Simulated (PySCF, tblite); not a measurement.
# C4H8BFP radical: geometry, infrared bands and EPR parameters

Aim: predict the infrared bands and EPR parameters of C4H8BFP radical (`C=C[CH]CB(F)P`).

The runs use tblite 0.8.0 and PySCF 2.14.0, with density-fitted response routines of our own; the level of theory stands in each step. All values are computed, except where a source is named. Atoms count from 0, in the outputs and in this text.

## 1. The molecule as given

15 atoms, charge 0, multiplicity 2; geometry from: force field or distance geometry start.

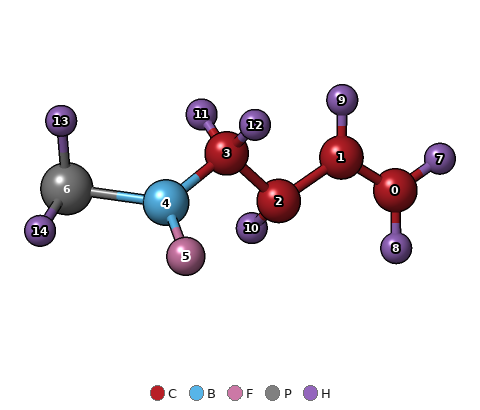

The starting geometry (carbon red, boron blue, fluorine pink, phosphorus grey, hydrogen purple), atoms numbered.

## 2. Geometry optimisation with GFN2-xTB

What the job is given:

```
{"job": {"kind": "relax", "xc": "GFN2-xTB", "basis": "xTB"}, "charge": 0, "multiplicity": 2}
C     -3.183800    -0.313900     0.290400
C     -2.047500     0.298700    -0.019800
C     -0.726500    -0.429000     0.162500
C      0.433800     0.407300    -0.377300
B      1.775100    -0.454100    -0.293900
F      1.883000    -1.682300    -1.055700
P      3.263100     0.159600     0.766100
H     -4.127000     0.218700     0.165300
H     -3.200200    -1.332700     0.669400
H     -2.069200     1.310700    -0.386500
H     -0.585600    -0.672300     1.232000
H      0.544700     1.322000     0.237500
H      0.248700     0.681200    -1.418300
H      3.582600     1.254300    -0.129200
H      4.204500    -0.760300     0.171400
```

Run with:

```sh
> OMP_NUM_THREADS=1 python probes_run.py task.json out
```

The driver reads the jobs from task.json and runs them one after another.

What it wrote:

```text
step      E/eV     max force
  0    -571.96460    3.857
  1    -572.46126    2.411
  2    -572.66337    2.601
  3    -572.76922    0.850
  4    -572.84753    0.744
  5    -572.91176    0.842
  6    -572.97319    0.909
  7    -573.02490    0.641
  8    -573.05752    0.510
  9    -573.07785    0.385
 10    -573.09600    0.388
 11    -573.10936    0.254
 12    -573.12116    0.268
 13    -573.13069    0.260
 14    -573.13931    0.279
 15    -573.14892    0.257
 16    -573.16065    0.312
 17    -573.17236    0.266
 18    -573.18295    0.254
 19    -573.19071    0.247
 20    -573.19733    0.215
 21    -573.20417    0.187
 22    -573.20911    0.127
 23    -573.21219    0.143
 24    -573.21484    0.144
 25    -573.21746    0.153
 26    -573.21980    0.151
 27    -573.22171    0.112
 28    -573.22352    0.120
 29    -573.22585    0.145
 30    -573.22887    0.186
 31    -573.23166    0.162
 32    -573.23336    0.087
 33    -573.23430    0.070
 34    -573.23500    0.068
 35    -573.23558    0.074
 36    -573.23611    0.065
 37    -573.23667    0.065
 38    -573.23725    0.062
 39    -573.23777    0.066
 40    -573.23821    0.046
 41    -573.23863    0.064
 42    -573.23917    0.075
 43    -573.23980    0.068
 44    -573.24036    0.067
 45    -573.24084    0.071
 46    -573.24140    0.064
 47    -573.24222    0.089
 48    -573.24326    0.105
 49    -573.24433    0.091
 50    -573.24543    0.125
 51    -573.24694    0.161
 52    -573.24942    0.187
 53    -573.25285    0.180
 54    -573.25659    0.179
 55    -573.25845    0.192
 56    -573.26077    0.109
 57    -573.26188    0.103
 58    -573.26365    0.100
 59    -573.26480    0.096
 60    -573.26642    0.105
 61    -573.26761    0.111
 62    -573.26922    0.121
 63    -573.27099    0.124
 64    -573.27355    0.169
 65    -573.27638    0.168
 66    -573.28085    0.153
 67    -573.28336    0.124
 68    -573.28714    0.166
 69    -573.28833    0.242
 70    -573.29113    0.220
 71    -573.29389    0.141
 72    -573.29529    0.077
 73    -573.29664    0.086
 74    -573.29760    0.087
 75    -573.29910    0.074
 76    -573.30045    0.082
 77    -573.30132    0.102
 78    -573.30191    0.067
 79    -573.30256    0.066
 80    -573.30364    0.104
 81    -573.30468    0.123
 82    -573.30658    0.094
 83    -573.30796    0.095
 84    -573.30939    0.134
 85    -573.31124    0.140
 86    -573.31380    0.116
 87    -573.31543    0.113
 88    -573.31708    0.106
 89    -573.31883    0.117
 90    -573.32150    0.149
 91    -573.32497    0.184
 92    -573.32819    0.138
 93    -573.33069    0.107
 94    -573.33197    0.074
 95    -573.33260    0.089
 96    -573.33326    0.058
 97    -573.33383    0.042
 98    -573.33416    0.035
 99    -573.33438    0.036
100    -573.33466    0.034
101    -573.33509    0.044
102    -573.33573    0.058
103    -573.33651    0.071
104    -573.33727    0.065
105    -573.33789    0.048
106    -573.33827    0.036
107    -573.33854    0.033
108    -573.33878    0.047
109    -573.33901    0.037
110    -573.33925    0.033
111    -573.33954    0.040
112    -573.33988    0.052
113    -573.34033    0.076
114    -573.34079    0.061
115    -573.34113    0.040
116    -573.34133    0.032
117    -573.34144    0.030
118    -573.34155    0.022
119    -573.34164    0.021
120    -573.34175    0.031
121    -573.34187    0.035
122    -573.34199    0.038
123    -573.34208    0.024
124    -573.34214    0.018
125    -573.34219    0.016
126    -573.34224    0.017
127    -573.34230    0.017
128    -573.34236    0.021
129    -573.34244    0.024
130    -573.34255    0.024
131    -573.34267    0.022
132    -573.34278    0.022
133    -573.34285    0.020
134    -573.34291    0.020
135    -573.34299    0.018
136    -573.34307    0.021
137    -573.34316    0.021
138    -573.34326    0.025
139    -573.34343    0.032
140    -573.34373    0.039
141    -573.34418    0.050
142    -573.34478    0.056
143    -573.34546    0.091
144    -573.34626    0.108
145    -573.34740    0.094
146    -573.34916    0.132
147    -573.35133    0.180
148    -573.33989    0.559
149    -573.35484    0.141
150    -573.35751    0.169
151    -573.36584    0.356
152    -573.37625    0.287
153    -573.39886    0.447
154    -573.40569    0.555
155    -573.22585    1.945
156    -573.41044    0.467
157    -573.40353    0.886
158    -573.43056    0.219
159    -573.42861    0.458
160    -573.43777    0.212
161    -573.44159    0.219
162    -573.44848    0.152
163    -573.45859    0.275
164    -573.46181    0.176
165    -573.46627    0.158
166    -573.47252    0.253
167    -573.47623    0.146
168    -573.47951    0.155
169    -573.48174    0.101
170    -573.48385    0.104
171    -573.48528    0.080
172    -573.48610    0.058
173    -573.48642    0.108
174    -573.48681    0.047
175    -573.48701    0.028
176    -573.48731    0.033
177    -573.48758    0.038
178    -573.48776    0.029
179    -573.48786    0.024
180    -573.48792    0.023
181    -573.48798    0.017
182    -573.48803    0.016
183    -573.48807    0.011
184    -573.48809    0.010
```

Step by step: (not every step is listed)

```csv
step,energy from step 0 (eV),largest force (eV/Å)
0,0.0000,3.8567
1,-0.4967,2.4113
2,-0.6988,2.6006
3,-0.8046,0.8496
4,-0.8829,0.7439
5,-0.9472,0.8421
6,-1.0086,0.9086
7,-1.0603,0.6414
8,-1.0929,0.5096
25,-1.2529,0.1534
42,-1.2746,0.0747
59,-1.3002,0.0964
76,-1.3358,0.0819
93,-1.3661,0.1068
110,-1.3746,0.0333
127,-1.3777,0.0168
144,-1.3817,0.1083
161,-1.4770,0.2194
178,-1.5232,0.0286
179,-1.5233,0.0242
180,-1.5233,0.0230
181,-1.5234,0.0175
182,-1.5234,0.0164
183,-1.5235,0.0108
184,-1.5235,0.0099
```

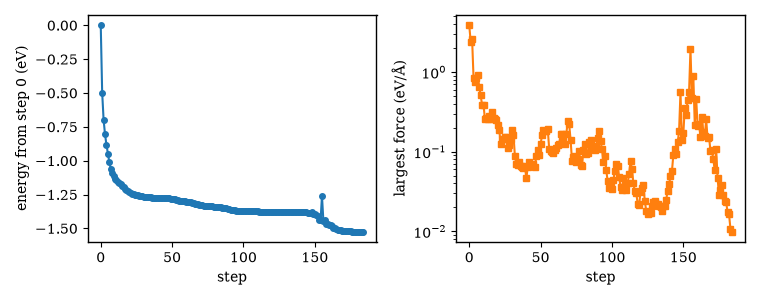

Energy and force, step by step.

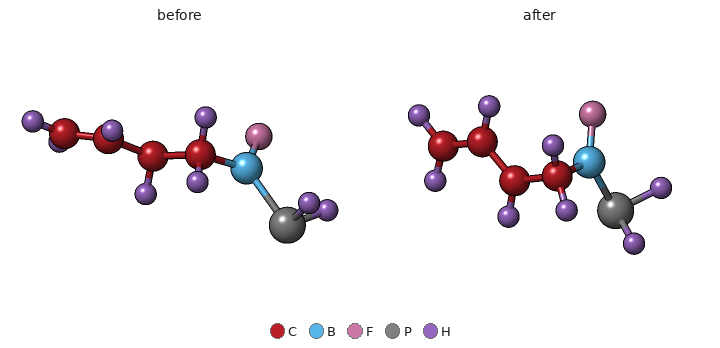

Before and after, at one scale.

Distances of close pairs at the start and the end, largest changes first:

```csv
bond,before (Å),after (Å),change (Å)
C1–C2,1.519,1.399,-0.120
B4–F5,1.449,1.335,-0.115
P6–H13,1.450,1.384,-0.066
P6–H14,1.444,1.382,-0.062
C2–C3,1.529,1.476,-0.053
C0–C1,1.328,1.355,+0.027
C2–H10,1.106,1.082,-0.024
C3–H11,1.108,1.085,-0.022
```

The final coordinates are the input of the step that follows.

## 3. Infrared spectrum with GFN2-xTB

What the job is given:

```
{"job": {"kind": "ir", "xc": "GFN2-xTB", "basis": "xTB"}, "charge": 0, "multiplicity": 2}
C     -2.563281    -0.865019     0.290092
C     -1.639698    -0.033674    -0.249644
C     -0.507360     0.427003     0.430292
C      0.497858     1.331218    -0.161360
B      1.266128     0.008884    -0.607209
F      0.982364    -0.505412    -1.805586
P      2.396552    -0.997695     0.557001
H     -3.427248    -1.183362    -0.263805
H     -2.462370    -1.231008     1.297489
H     -1.774207     0.307965    -1.268390
H     -0.351986     0.105169     1.451444
H      0.995369     1.958805     0.571281
H      0.108193     1.918865    -0.987521
H      3.090751     0.056008     1.124372
H      3.384521    -1.289759    -0.364439
```

What it wrote:

```text
mode    cm-1     km/mol
  1      61.3      0.61
  2      86.9      0.29
  3     128.9     10.07
  4     157.1      0.54
  5     184.2      2.38
  6     238.4     20.81
  7     284.2      6.58
  8     323.6      2.29
  9     332.9     48.51
 10     496.7      0.42
 11     537.7     26.31
 12     580.1      2.09
 13     685.5     42.84
 14     746.5     10.36
 15     761.5     30.42
 16     817.1     11.93
 17     845.0      1.67
 18     909.9     34.07
 19     967.8     73.03
 20     990.0     36.21
 21    1026.1     27.66
 22    1101.0     49.07
 23    1123.8     55.63
 24    1148.0     49.99
 25    1208.6    208.14
 26    1237.8      8.18
 27    1267.2      1.24
 28    1334.7      2.21
 29    1422.1      2.32
 30    1453.8      5.22
 31    1527.5      2.06
 32    2314.6     87.82
 33    2401.6    121.45
 34    3023.5     14.15
 35    3032.5     11.95
 36    3051.8      2.29
 37    3063.2     60.81
 38    3111.9     16.43
 39    3151.7     29.88
```

The strongest bands and the atoms that carry them (share of the mass-weighted mode):

```csv
cm⁻¹,km/mol,atoms
968,73.0,"B4 29 %, H7 14 %, C3 12 %, H8 12 %"
1101,49.1,"H11 28 %, H12 23 %, C3 19 %, H13 11 %"
1124,55.6,"H13 35 %, H14 34 %, H12 12 %"
1148,50.0,"C2 25 %, H12 21 %, C3 16 %, B4 13 %"
1209,208.1,"B4 56 %, F5 17 %"
2315,87.8,"H13 59 %, H14 39 %"
2402,121.5,"H14 58 %, H13 38 %"
3063,60.8,"H9 49 %, H10 39 %"
```

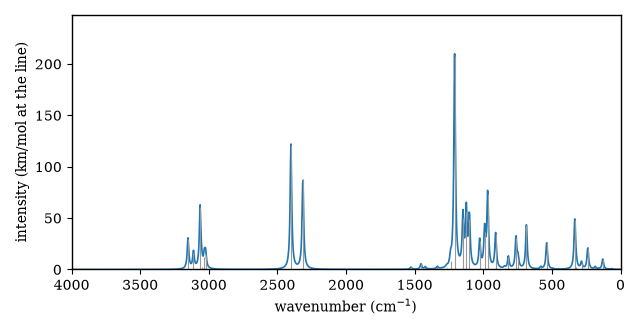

The infrared spectrum from these modes, unscaled. Lines are broadened to a width of 14 cm⁻¹ (Lorentzian).

## 4. g tensor and hyperfine couplings: B3LYP/pcH-1

Settings changed since step 3:

```diff
@@ -1,2 +1,2 @@
-{"job": {"kind": "ir", "xc": "GFN2-xTB", "basis": "xTB"}, "charge": 0, "multiplicity": 2}
+{"job": {"kind": "epr", "basis": "pcH-1"}, "charge": 0, "multiplicity": 2}
 C     -2.563281    -0.865019     0.290092
```

With the program's defaults for keys left out, this is: UKS B3LYP, pcH-1 on B C F H P, non-relativistic, mean-field spin-orbit, GIAO.

What it wrote:

```text
UKS, coarse grid
  cycle   1  E = -623.24716360  |g| = 4.20e-01
  cycle   2  E = -623.19467150  |g| = 6.05e-01
  cycle   3  E = -623.31412842  |g| = 7.71e-02
  cycle   4  E = -623.31618990  |g| = 3.47e-02
  cycle   5  E = -623.31679655  |g| = 9.06e-03
  cycle   6  E = -623.31685634  |g| = 6.87e-03
  cycle   7  E = -623.31689435  |g| = 2.28e-03
  cycle   8  E = -623.31690259  |g| = 1.17e-03
  cycle   9  E = -623.31690409  |g| = 2.17e-04
UKS, final grid
  cycle   1  E = -623.31686651  |g| = 1.82e-04
  cycle   2  E = -623.31686652  |g| = 2.02e-04
  cycle   3  E = -623.31686654  |g| = 3.77e-05
  cycle   4  E = -623.31686654  |g| = 2.90e-05
E = -623.31686654 Eh   <S^2> = 0.7726 (exact 0.7500)
g shifts (ppm)      1          2          3
  rmc          -149       -149       -149
  gc             35          3         29
  oz_so         417        865       2359
  total         303        719       2240
hyperfine (MHz)  atom isotope    a_iso     a_fc   dipolar eigenvalues
    0   13C      44.72      44.77    -42.50    -40.89     83.39
    1   13C     -41.49     -41.51    -26.08     10.46     15.62
    2   13C      49.92      49.97    -46.85    -46.09     92.93
    3   13C      -7.67      -7.68     -5.08     -3.64      8.72
    4   11B      36.10      36.07     -8.70     -7.78     16.48
    5   19F      16.37      16.00    -50.58    -43.34     93.92
    6   31P      80.06      80.12     -9.04     -7.65     16.69
    7    1H     -34.76     -34.77    -20.69     -0.46     21.15
    8    1H     -32.84     -32.84    -17.26     -1.72     18.98
    9    1H      10.65      10.65     -4.44     -1.73      6.17
   10    1H     -35.77     -35.78    -19.81     -1.27     21.08
   11    1H      41.97      41.96     -2.82     -2.08      4.90
   12    1H      29.40      29.40     -2.68     -2.00      4.68
   13    1H      14.95      14.95     -1.10     -0.81      1.91
   14    1H      12.24      12.23     -0.88     -0.78      1.65
```

Wall time 80 s (1 thread of Arm Neoverse V2, shared host); peak memory 0.96 GiB.

Principal g values 2.00262, 2.00304, 2.00456; g(iso) = 2.00341, against 2.00232 for a free electron.

Mean a(iso) over the nuclei that a row names, and the largest dipolar term of the row (other rows stand at the frozen geometry):

```csv
nuclei,isotope,a(iso) (MHz),"a(iso) (G, at g = 2.0023)",largest dipolar term (MHz)
P6,31P,80.1,28.6,16.7
C2,13C,49.9,17.8,92.9
C0,13C,44.7,16.0,83.4
C1,13C,-41.5,-14.8,-26.1
B4,11B,36.1,12.9,16.5
H10,1H,-35.8,-12.8,21.1
"H11, H12",1H,35.7,12.7,4.9
H7,1H,-34.8,-12.4,21.2
H8,1H,-32.8,-11.7,19.0
F5,19F,16.4,5.8,93.9
"H13, H14",1H,13.6,4.8,1.9
H9,1H,10.6,3.8,6.2
C3,13C,-7.7,-2.7,8.7
```

Mulliken spin populations:

C0 0.55; C1 -0.23; C2 0.58; C3 -0.02; B4 0.11; F5 0.01; P6 0.01; H7 -0.03; H8 -0.02; H9 0.01; H10 -0.03; H11 0.02; H12 0.01; H13 0.01; H14 0.01

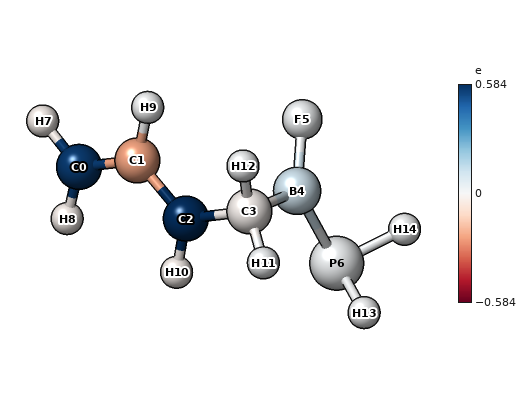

Mulliken spin populations, as colours on the atoms.

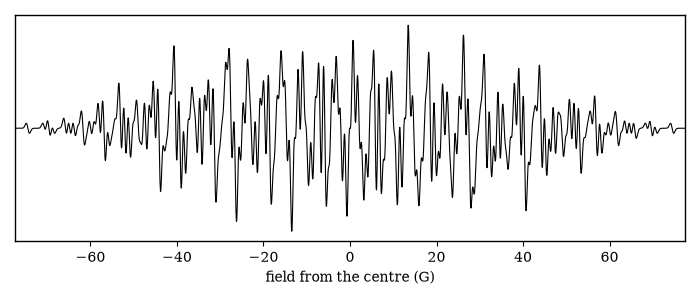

First-order isotropic spectrum (first derivative, main isotopes with spin only, couplings over 0.8 MHz, Gaussian width 0.4 G; couplings of the frozen geometry, rotation of groups not averaged beyond the rows shown).

Orbitals, density, ELF and potential are computed afterwards from the orbital file.

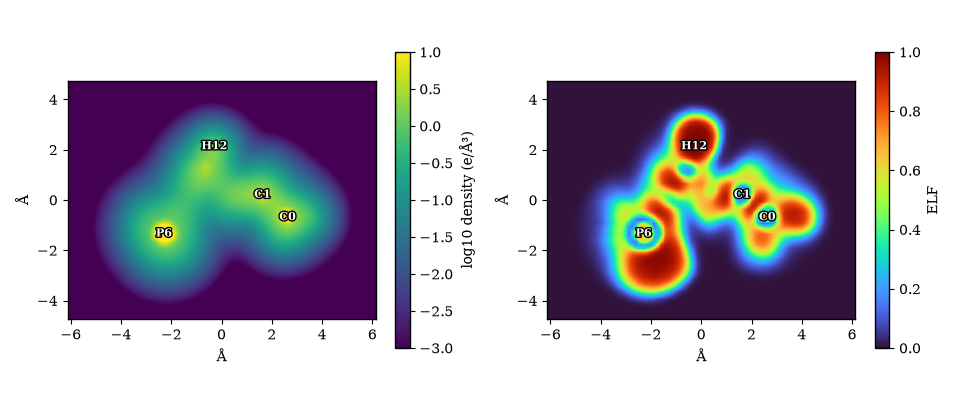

Density (left) and ELF (right) in a plane through or near 4 of the atoms.

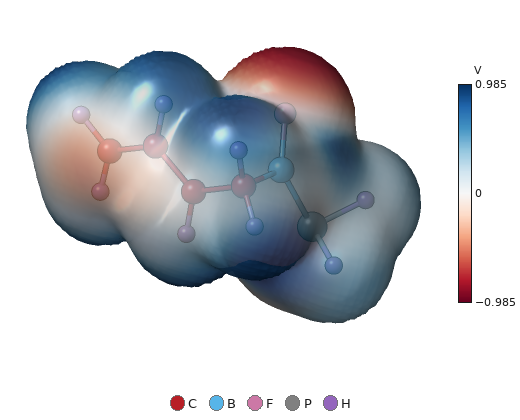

The potential that a unit positive charge feels on the 0.002 e/bohr³ surface, from -0.91 V near P6 to 0.98 V near H10.

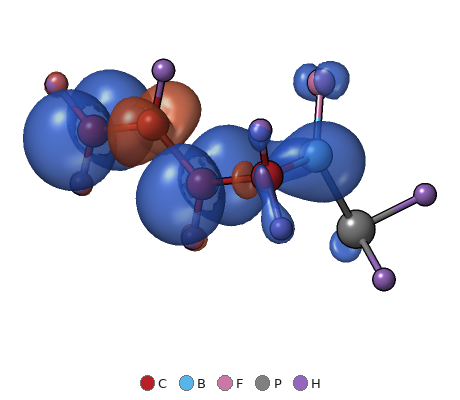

Spin density at ±0.02 e/Å³ (alpha excess blue, beta excess red).

## 5. What came out

| quantity | value |
| --- | --- |
| strongest single infrared mode (GFN2-xTB) | 1209 cm⁻¹, 208 km/mol |
| zero-point energy (GFN2-xTB) | 67.4 kcal/mol |
| g(iso) (B3LYP) | 2.00341 |
| ⟨S²⟩ | 0.773 (exact 0.75) |
| largest a(iso) (averaged by class) | 31P on P6, 80.1 MHz |
| potential on the surface of density 0.002 e/bohr³, 1st and 99th percentile | -0.91 V and 0.98 V |

What this shows: Relaxing lowered the energy by 1.523 eV in 184 steps; the close pair that moved most is C1–C2, from 1.519 to 1.399 Å. All 39 modes are real, so the xTB geometry is a minimum. The strongest single mode, at 1209 cm⁻¹, moves mainly B4. Unscaled tight-binding wavenumbers are off by several per cent, some by more. Its intensities can rank the bands wrongly. The largest spin populations lie on C2 (0.58 e), C0 (0.55 e). The isotropic g lies 1.1 ppt above the free-electron value.
